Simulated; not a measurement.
# Calculations on CH4BClS

**1. Relaxation**

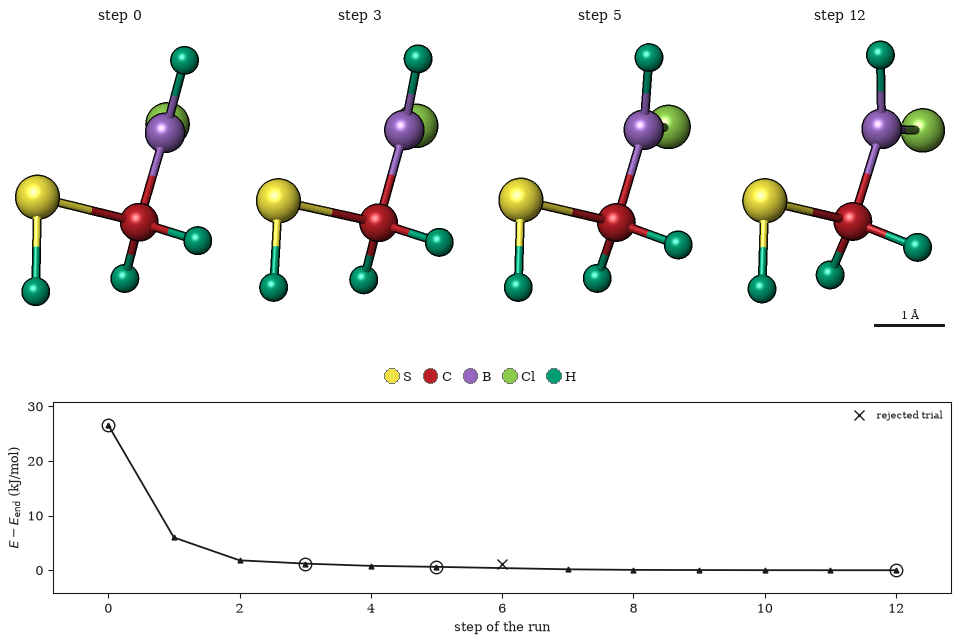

Frames of a relaxation of CH₄BClS, marked on the history of the run. The picture is a ball-and-stick view, seen from a free direction.

The run was meant to prepare an end point of a later path (torsion) calculation, from a guessed geometry; whether the relaxed structure still is that end point isn't judged here.

These are results of RKS BLYP-D4/def2-SVP, not measurements.

Input file:
```yaml
crystal:
  periodic: [false, false, false]
  atoms:
    - { symbol: S, position_ang: [0.1757, 0.8489, -1.5359] }
    - { symbol: C, position_ang: [-0.3946, 0.1859, 0.0416] }
    - { symbol: B, position_ang: [0.7781, -0.6341, 0.6572] }
    - { symbol: Cl, position_ang: [0.7016, -2.4277, 1.0094] }
    - { symbol: H, position_ang: [-1.1215, 1.4982, -1.7741] }
    - { symbol: H, position_ang: [-1.2638, -0.4623, -0.1179] }
    - { symbol: H, position_ang: [-0.6492, 1.0089, 0.7399] }
    - { symbol: H, position_ang: [1.8658, -0.0748, 0.9239] }
basis:
  gaussian: { orbitals: def2-SVP }
hamiltonian:
  xc: blyp
  dispersion: d4
relax:
  f_tol: 0.015
  max_steps: 40
```

Launched with:
```bash
dft run input.yaml --threads 1 --pin off --max-ram 2048MiB --backend cpu --events-out ev --progress --plain --runs-dir out
```

Describe the path.

Over 11 accepted moves (12 points after the start) the energy falls by 26.6 kJ/mol. The largest force component goes from 1.8 to 0.0077 eV/Å. The line search rejected the trial step at point 6 of the run, counted from 0. The largest move after the best rigid fit is that of Cl4, 0.54 Å. By element the largest moves are Cl 0.54 Å, H 0.37 Å, S 0.27 Å, C 0.13 Å, B 0.08 Å. Near-neighbour distances that change, for instance: S1–H5 1.470 → 1.365 Å, B3–Cl4 1.829 → 1.768 Å, S1–C2 1.804 → 1.856 Å, B3–H8 1.252 → 1.209 Å. Among the angles between lasting bonds that change: C2–S1–H5 91.4° → 96.7°, C2–B3–Cl4 124.1° → 120.0°, S1–C2–B3 107.5° → 111.2°. Among other motions, groups turn about C2–B3 by about 30°. From step 0 to 3: Cl4 moves most (0.14 Å), energy −25.4 kJ/mol. From step 3 to 5: Cl4 moves most (0.19 Å), energy −0.60 kJ/mol. From step 5 to 12: Cl4 moves most (0.22 Å), energy −0.62 kJ/mol.

**2. Relaxation**

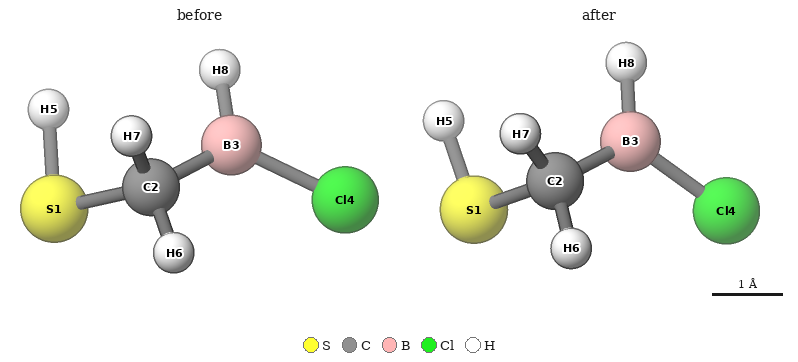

The structure of CH4BClS before (left) and after (right) a relaxation, at one scale.

The picture is a ball-and-stick view, seen from a free direction.

The run was meant to prepare an end point of a later path (torsion) calculation, from a guessed geometry; whether the relaxed structure still is that end point isn't judged here.

Method: RKS BLYP-D4/def2-SVP.

The input:
```yaml
crystal:
  periodic: [false, false, false]
  atoms:
    - { symbol: S, position_ang: [0.1757, 0.8489, -1.5359] }
    - { symbol: C, position_ang: [-0.3946, 0.1859, 0.0416] }
    - { symbol: B, position_ang: [-0.77828, 1.39409, 0.94695] }
    - { symbol: Cl, position_ang: [0.03611, 1.7827, 2.53838] }
    - { symbol: H, position_ang: [-1.1215, 1.4982, -1.7741] }
    - { symbol: H, position_ang: [0.40455, -0.39801, 0.51226] }
    - { symbol: H, position_ang: [-1.29731, -0.44155, -0.10401] }
    - { symbol: H, position_ang: [-1.68066, 2.18568, 0.59182] }
basis:
  gaussian: { orbitals: def2-SVP }
hamiltonian:
  xc: blyp
  dispersion: d4
relax:
  f_tol: 0.015
  max_steps: 40
output:
  orbitals: {}
```

Launched with:
```bash
dft run input.yaml --threads 1 --pin off --max-ram 2048MiB --backend cpu --events-out ev --progress --plain --runs-dir out
```

### Describe what moved and what it gained.

The energy falls by 7.91 kcal/mol in 9 geometry steps. Largest force component: 1.8 eV/Å at the start, 0.0042 eV/Å at the end. Cl4 moves most after the best rigid fit: 0.42 Å. Largest moves by element: Cl 0.42 Å, S 0.35 Å, H 0.24 Å, C 0.17 Å, B 0.05 Å. Some distances before and after: S1–H5 1.470 → 1.364 Å, S1–C2 1.804 → 1.888 Å, B3–Cl4 1.829 → 1.779 Å, B3–H8 1.252 → 1.210 Å. Bond angles that change, for instance: S1–C2–B3 107.5° → 92.0°, B3–C2–H7 108.3° → 119.4°, B3–C2–H6 110.1° → 116.5°. The run took about 25 core-seconds on a shared host.

**3. Path**

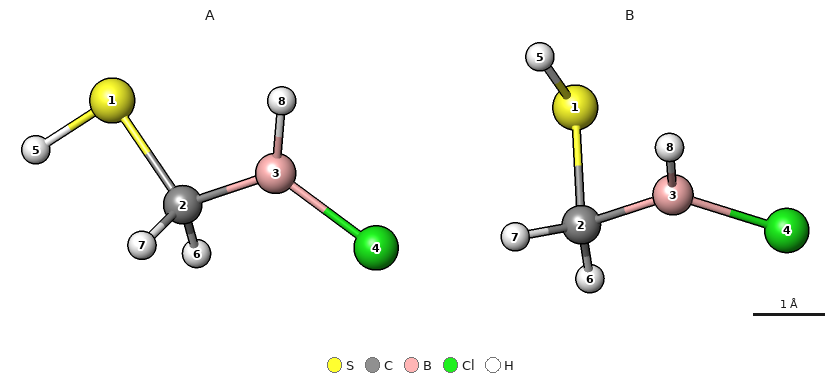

The two relaxed end points of a path for CH4BClS. Style: ball-and-stick. Shown at a tilt.

Method: RKS BLYP-D4/def2-SVP.

Set-up: 7 movable images; climbing image; force threshold 0.03 eV/Å; iteration limit 60.

Start:
```xyz
8

S     0.1411    1.1052   -1.4833
C    -0.3874    0.0771   -0.0306
B     0.8373   -0.6630    0.6151
Cl    0.5926   -2.1818    1.4858
H    -1.0708    1.6888   -1.7159
H    -1.2126   -0.6130   -0.2955
H    -0.7702    0.7494    0.7752
H     1.9622   -0.2197    0.5933
```

End:
```xyz
8

S    -0.3481    0.3580   -1.5949
C    -0.7278    0.0849    0.2347
B     0.7112   -0.4602    0.5082
Cl    1.0331   -2.2091    0.5644
H     0.3730    1.5044   -1.4292
H    -1.5486   -0.6546    0.2605
H    -1.0453    1.0348    0.7000
H     1.6446    0.2849    0.7006
```

Question: Predict the minimum-energy path and its barrier.

Answer: Forward barrier 1.6 kJ/mol, backward barrier 19.2 kJ/mol, with image 3 at the top; the reaction energy is −17.6 kJ/mol. The motion is a rotation about the S1–C2 bond by about 100°, with a turn of about 50° about C2–B3. No bond forms or breaks between the ends. Among the angles between lasting bonds that change up to the highest image: S1–C2–B3 111.2° → 108.2°, B3–C2–H6 112.7° → 115.1°. The band converged in 9 iterations. The largest component of the band force went from 2.5 to 0.023 eV/Å. The climbing image converged on the top of the path. Its vibrational analysis gives one imaginary mode (111i cm⁻¹), as a transition state must have. So low a barrier is close to what the force threshold can resolve.

Energies of the converged images:

```csv
image,path (Å),E (kJ/mol)
0,0.00,0.0
1,0.28,0.3
2,0.57,1.1
3,0.85,1.6
4,1.21,0.1
5,1.56,-4.1
6,1.92,-10.1
7,2.27,-15.4
8,2.63,-17.6
```

The geometry at the top of the path:

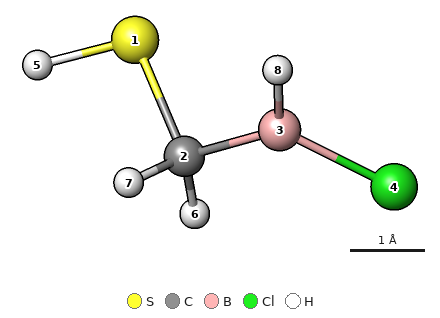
